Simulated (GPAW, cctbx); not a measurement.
# MgTe: deformation density and structure factors from DFT

Question: by how much does bonding change the X-ray structure factors of MgTe, and what does a routine refinement make of it?

The structure was built from the wurtzite structure type, with a starting volume within about 10 % of a database entry's, and then relaxed; it need not be the stable form. All numbers below are calculated.

**1. Relax the structure**

The density hangs on the geometry, so cell and atoms are relaxed first, with the symmetry held. The cutoff is set higher than for the density because stress converges slowly with plane waves.

Settings: GPAW 26.7.0, PBE, 570 eV, 5×5×3 k-points (along the axes of the calculation cell), Fermi–Dirac width 0.1 eV, BFGS to 0.03 eV/Å.

```text
cell
1.0
     4.347429381    0.000000000    0.000000000
    -2.173714691    3.764984285    0.000000000
     0.000000000    0.000000000    7.120027102
Mg Te
2 2
Direct
0.333333333 0.666666667 0.000000000
0.666666667 0.333333333 0.500000000
0.333333333 0.666666667 0.377000000
0.666666667 0.333333333 0.877000000
```

```console
$ OMP_NUM_THREADS=1 mpirun -n 4 gpaw python run.py > gpaw.log
```

```text
BFGS:    0      -12.700440        1.522409
BFGS:    1      -12.788650        1.348599
BFGS:    2      -13.139244        0.345527
BFGS:    3      -13.166190        0.084800
BFGS:    4      -13.167314        0.056242
BFGS:    5      -13.167602        0.045436
BFGS:    6      -13.168009        0.015679
cell  4.6047 4.6047 7.5080  90.00 90.00 120.00
volume 137.864 A^3, largest force 0.014 eV/A, largest stress 0.07 GPa
```

The cell moved far, while the k-mesh and basis were chosen for the start, so the final shape may be somewhat biased.

After 6 steps the volume has changed by +18.3 % and the energy by -0.468 eV; the largest stress left is 0.07 GPa. It took 68 s on 4 cores of Arm Neoverse N1 (shared host), peak memory 0.92 GiB.

Relaxed structure: P6_3mc (no. 186), a = 4.6047 Å, b = 4.6047 Å, c = 7.5080 Å, α = 90.00°, β = 90.00°, γ = 120.00°.

```csv
atom,mult.,x,y,z
Te1,2,1/3,2/3,0.3763
Mg1,2,1/3,2/3,0.0007
```

**2. Density and charge transfer**

X-rays see the whole electron density, so the PAW density is rebuilt with its core regions. Subtracting spherical free atoms from the same code cancels the cores and leaves the deformation density Δρ, the part due to bonding.

Settings: PBE, 450 eV, 6×6×3 k-points (along the axes of the calculation cell), Fermi–Dirac width 0.1 eV; primitive cell of 4 atoms.

```console
$ OMP_NUM_THREADS=1 mpirun -n 4 gpaw python run.py > gpaw.log
```

```text
|iter:   1|       0s |  -13.380728 | +0.04 |       |
|iter:   2|       1s |  -13.329509 | -1.89 | -1.18 |
|iter:   3|       2s |  -13.108747 | -1.47 | -1.21 |
...
|iter:   7|       7s |  -13.124132c| -5.61 | -3.69 |
|iter:   8|       8s |  -13.124133c| -6.72 | -4.67c|
|iter:   9|       9s |  -13.124133c| -7.55c| -5.04c|
```

```text
grid (48, 48, 80)  electrons 128.000  moved by bonding 0.920 e
deformation density beyond 0.5 A of the nuclei: max 0.083, min -0.053 e/A^3
atom        x       y       z   Voronoi charge  moment
Te1    0.3333  0.6667  0.3763     -0.285       0.00
Te2    0.6667  0.3333  0.8763     -0.285       0.00
Mg3    0.3333  0.6667  0.0007      0.285       0.00
Mg4    0.6667  0.3333  0.5007      0.285       0.00
mean inner potential of superposed free atoms 11.073 V
total magnetic moment 0.000 muB
```

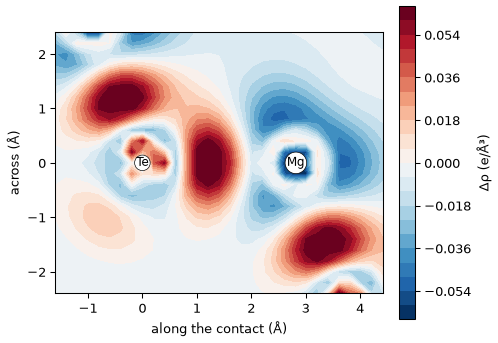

Deformation density in a plane through the shortest contact of the Te atom at the origin; red gains electrons, blue loses them.

Te gains most (-0.28 e) and Mg loses most (+0.28 e), as electronegativity suggests. Such charges fall far short of formal ones, since overlapping free atoms already put density on their neighbours. Along the shortest contact from the Te atom at the map's origin, Te–Mg at 2.82 Å, Δρ is +0.07 e/Å³ at the midpoint and highest, +0.08, 1.18 Å from Te (points within 0.5 Å of a nucleus left out): a modest build-up. Point values carry grid noise of about 0.01 e/Å³. The run needed 9 iterations, 17 s.

**3. Structure factors**

The Fourier components of Δρ, added to those of the free atoms, give the static X-ray structure factors; the Mott–Bethe relation turns them into the Fourier components V of the potential that fast electrons feel.

```text
static structure factors of the conventional cell: F in electrons, V (Mott-Bethe) in volts
   h  k  l      d  |F| table  |F| free   |F| DFT   change   |V| free  |V| DFT  change %
   1  0  0  3.9878    56.454    56.512    56.680    0.168     3.959    3.870     -2.2
   0  0  2  3.7540    94.158    94.223    94.591    0.368     5.987    5.830     -2.6
   1  0  1  3.5218    67.793    67.818    68.145    0.327     3.710    3.584     -3.4
   1  0  2  2.7334    43.690    43.719    43.719    0.001     2.428    2.429      0.0
   1  1  0  2.3023    98.176    98.196    98.020   -0.176     5.252    5.283      0.6
   1  0  3  2.1198    79.081    79.091    78.895   -0.196     3.972    4.001      0.7
   2  0  0  1.9939    46.730    46.725    46.383   -0.341     2.283    2.328      2.0
   1  1  2  1.9626    78.651    78.675    78.423   -0.252     3.623    3.656      0.9
   2  0  1  1.9271    57.195    57.247    57.212   -0.036     2.412    2.415      0.1
   0  0  4  1.8770    59.897    59.975    59.821   -0.154     2.346    2.365      0.8
   2  0  2  1.7609    37.731    37.734    37.501   -0.233     1.624    1.648      1.5
   1  0  4  1.6983    28.846    28.877    28.820   -0.057     1.067    1.072      0.5
   2  0  3  1.5595    70.003    69.959    69.989    0.030     2.888    2.885     -0.1
   2  1  0  1.5072    41.574    41.540    41.633    0.093     1.696    1.689     -0.4
```

The largest X-ray change is +0.37 e on 002, 0.4 % of |F|. For electrons V goes as (Z − F)/g², so a change of F counts against Z − F, which is small at low angle and wherever the atoms' terms cancel: |V| of 101 moves by -3.4 % (3.71 to 3.58 V) against +0.5 % in |F|. The last three rows change by 0.09 e or less, against 0.37 e at the top: the effect is concentrated at low angle. The tabulated Hartree–Fock atoms differ from the free DFT atoms by up to 0.08 e, so the choice of reference atom matters too.

**4. Refining ordinary atoms against data with bonding**

Routine crystallography fits spherical atoms. To see the bias, intensities are simulated from tabulated atoms plus the DFT change ΔF, so that bonding alone can misfit (8550 reflections of the full sphere, merged to the counts below, to 0.4 Å, 0.5 % proportional noise plus counting noise, assumed isotropic U as listed, Δρ smeared by the mean U) and refined with cctbx over different ranges.

| range | data | R1 | GooF | U Te1 (true 0.008) | U Mg1 (true 0.0131) | largest shift (Å) | Δρ max, min (e/Å³) |
| --- | --- | --- | --- | --- | --- | --- | --- |
| all data | 903 | 0.0032 | 0.95 | 0.0080 | 0.0131 | 0.0005 | 0.12, -0.16 |
| low resolution, d > 0.84 | 118 | 0.0024 | 1.27 | 0.0080 | 0.0131 | 0.0010 | 0.05, -0.07 |
| high order, d < 0.75 | 744 | 0.0037 | 0.90 | 0.0080 | 0.0131 | 0.0003 | 0.10, -0.12 |
| occupancies free, d > 0.7 | 196 | 0.0023 | 1.12 | 0.0080 | 0.0132 | 0.0006 | 0.07, -0.08 |

With all data GooF is 0.95, so at this noise the bonding hardly shows; the top residual peak, near noise level, lies 1.33 Å from Te and 2.03 Å from Mg. No U is off by more than 3 s.u. at low resolution. With Te1 held at 1 and the scale free, the other occupancies refine to Mg1 1.000(0.003), within three s.u. of full.

**5. Answer**

Bonding moves 0.92 e in the primitive cell of MgTe and changes the structure factors of the conventional cell in the table above by at most 0.37 e (002, 0.4 %), and among reflections above 2 % of the strongest by up to 0.7 % (200). The shortest bond, Te–Mg, has Δρ = +0.07 e/Å³ at its midpoint. With all data GooF is 0.95, so at this noise the bonding hardly shows. Limits: static density, frozen cores, no spin–orbit coupling.

[Outputs are excerpts: Python notices, other lines and further rows are left out; steps that failed or that the build refused (PBEsol, TPSS) are not shown.]

[Logs are printed without paths, hosts, clocks, repeated set-up lines and the standing remarks that a program may print on its own settings, such as how far it seeks lower states.]
